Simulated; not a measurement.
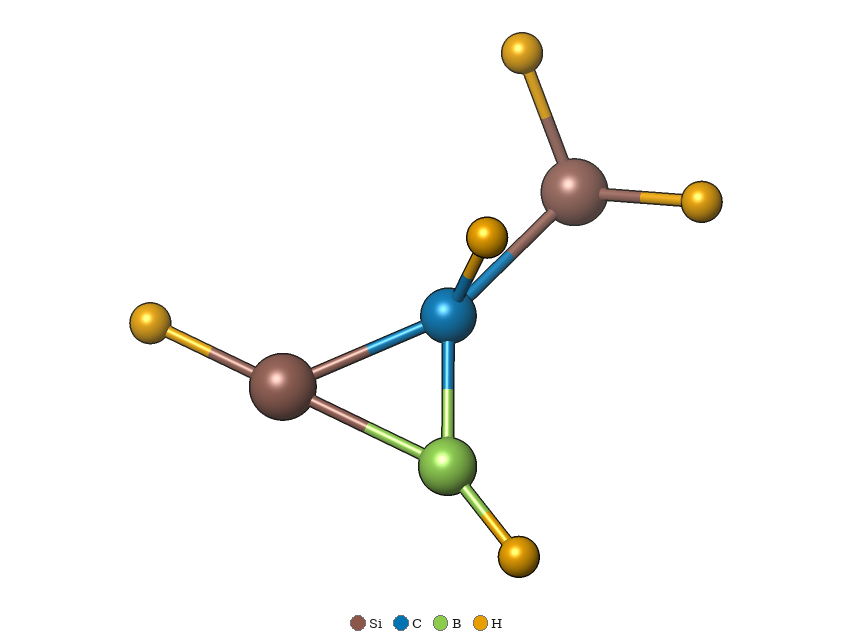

The picture shows a molecular structure as a ball-and-stick model. Every bond is drawn as one stick, whatever its order.

Computed geometry: PBE0-D4/def2-TZVP optimisation. No frequency run is at hand to confirm it as a minimum.

What is the molecular formula?

Answer. CH₅BSi₂, 9 atoms: 1 carbon, 5 hydrogen, 1 boron and 2 silicon.

How many bonds of each kind are drawn?

Answer. 3 Si–H, 2 C–Si, 1 C–B, 1 B–Si, 1 C–H, 1 B–H. Sticks follow a distance rule.

Give the symmetry (Schoenflies symbol).

Answer. C1.

How many sets of symmetry-equivalent atoms are there?

Answer. 9: 1 Si, 1 C, 1 B, 1 Si, 1 H, 1 H, 1 H, 1 H, 1 H.

The PBE0-D4/def2-TZVP run behind this (9 atoms in its input) needed 42 s of wall time on 2 threads of Arm Neoverse V1. The host was shared, so the time is rough. The program was a development build.
